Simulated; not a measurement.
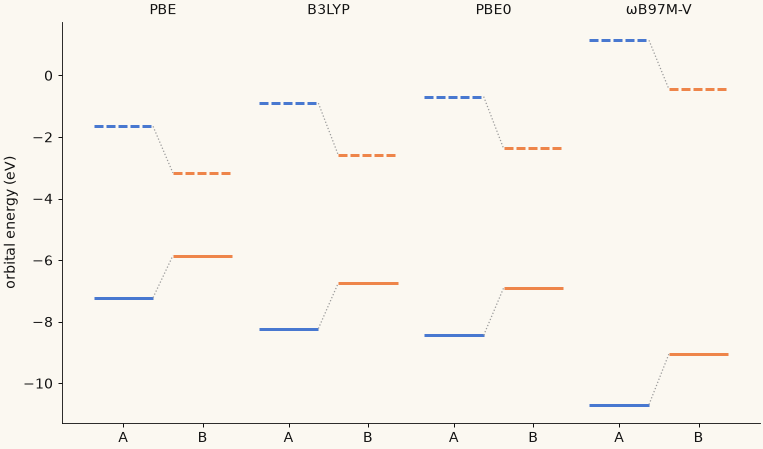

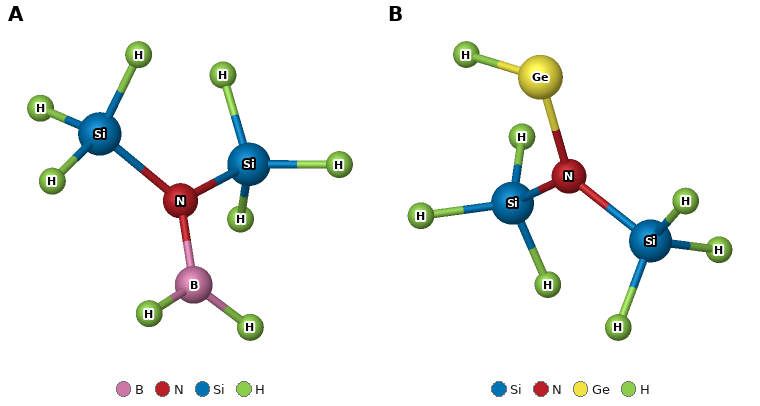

One change: A, BSi₂NH₈ (SMILES BN([SiH3])[SiH3]), becomes B, GeSi₂NH₇ (SMILES [SiH3][N]([SiH3])[GeH]). BH₂ on N is replaced by GeH. HOMO (solid) and LUMO (dashed) computed in def2-TZVPP at PBE0-D4/def2-TZVP geometries, both minima by their frequencies, gas phase. Empty levels above zero depend strongly on the basis.

> What does the change do to HOMO and LUMO?

PBE: the HOMO rises by 1.37 eV, the LUMO falls by 1.51 eV, and the separation goes from 5.57 to 2.69 eV. B3LYP: the HOMO rises by 1.48 eV, the LUMO falls by 1.68 eV, and the separation goes from 7.32 to 4.17 eV. PBE0: the HOMO rises by 1.53 eV, the LUMO falls by 1.68 eV, and the separation goes from 7.75 to 4.54 eV. ωB97M-V: the HOMO rises by 1.64 eV, the LUMO falls by 1.58 eV, and the separation goes from 11.83 to 8.61 eV.

> Do the functionals agree on the effect?

They agree on the direction for both levels; the HOMO shift lies between 1.37 and 1.64 eV and the LUMO shift between −1.68 and −1.51 eV, while the separations themselves differ by up to 6.3 eV between functionals.
